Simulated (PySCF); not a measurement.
# C₆H₁₁N₃ (SMILES Cc1cnn(C(C)C)n1): what the fields show

```yaml
atoms:
  - { symbol: C, position_ang: [3.5882, -1.1236, -0.3903] }
  - { symbol: C, position_ang: [2.1678, -0.7344, -0.6055] }
  - { symbol: C, position_ang: [1.5701, 0.0080, -1.6428] }
  - { symbol: N, position_ang: [0.2643, 0.0896, -1.4065] }
  - { symbol: N, position_ang: [0.1039, -0.5702, -0.2843] }
  - { symbol: C, position_ang: [-1.2072, -0.7468, 0.3300] }
  - { symbol: C, position_ang: [-1.8286, 0.6057, 0.6391] }
  - { symbol: C, position_ang: [-2.0851, -1.6167, -0.5563] }
  - { symbol: N, position_ang: [1.1968, -1.0835, 0.2394] }
  - { symbol: H, position_ang: [3.7052, -1.5627, 0.6091] }
  - { symbol: H, position_ang: [3.9190, -1.8680, -1.1318] }
  - { symbol: H, position_ang: [4.2594, -0.2556, -0.4715] }
  - { symbol: H, position_ang: [2.0164, 0.4728, -2.5200] }
  - { symbol: H, position_ang: [-0.9819, -1.2775, 1.2662] }
  - { symbol: H, position_ang: [-1.1730, 1.1985, 1.2933] }
  - { symbol: H, position_ang: [-2.7952, 0.4711, 1.1461] }
  - { symbol: H, position_ang: [-1.9947, 1.1712, -0.2894] }
  - { symbol: H, position_ang: [-1.6149, -2.5952, -0.7324] }
  - { symbol: H, position_ang: [-3.0628, -1.7820, -0.0805] }
  - { symbol: H, position_ang: [-2.2465, -1.1280, -1.5285] }
```

Geometry: PBE0-D3(BJ)/def2-SVP.

Level of theory: PySCF, PBE0/pcSseg-1, SCF density, gas phase, non-relativistic.

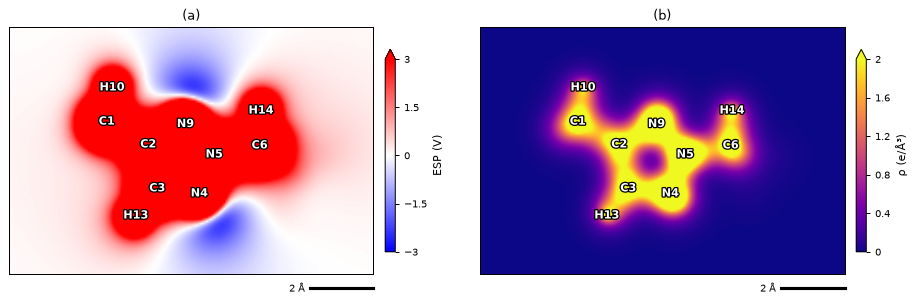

Figure 1. (a) molecular electrostatic potential; (b) total electron density on the plane of atoms C2, C3 and H13.

Interpret the plot.

The plane passes through C, N and H nuclei. N–N (1.31 Å): the density is about 2.7 e/Å³ at the midpoint. C–N (1.33 Å): the density is about 2.5 e/Å³ at the midpoint. C–C (1.41 Å): ρ is about 2 e/Å³ halfway. C–H (1.09 Å): the density is about 2 e/Å³ at the midpoint. C–N (1.46 Å): the density is about 1.9 e/Å³ at the midpoint. In this plane, outside the dense part of the molecule, the potential is most negative (−2.3 V) near N9.

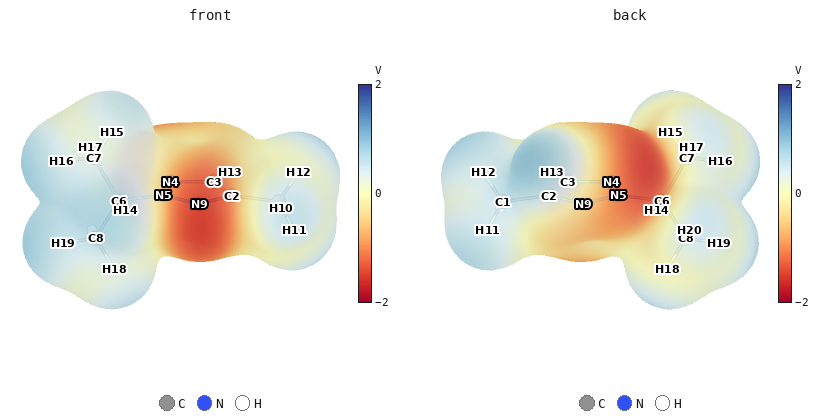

Figure 2. The molecular electrostatic potential painted on the density surface at 0.002 e/bohr³, seen from the front and from behind; the colour scale runs from red (negative) to blue (positive).

Where is the surface potential most negative and most positive?

The most negative region (about −1.6 V) lies over N4 and N9, the most positive (about +1.0 V) over H13.

Timing: the PBE0/pcSseg-1 NMR shielding run behind this (20 atoms in its input) needed 36 s (wall time) on one thread of Arm Neoverse V2, with a peak memory of 0.96 GiB. The host was shared with other jobs.
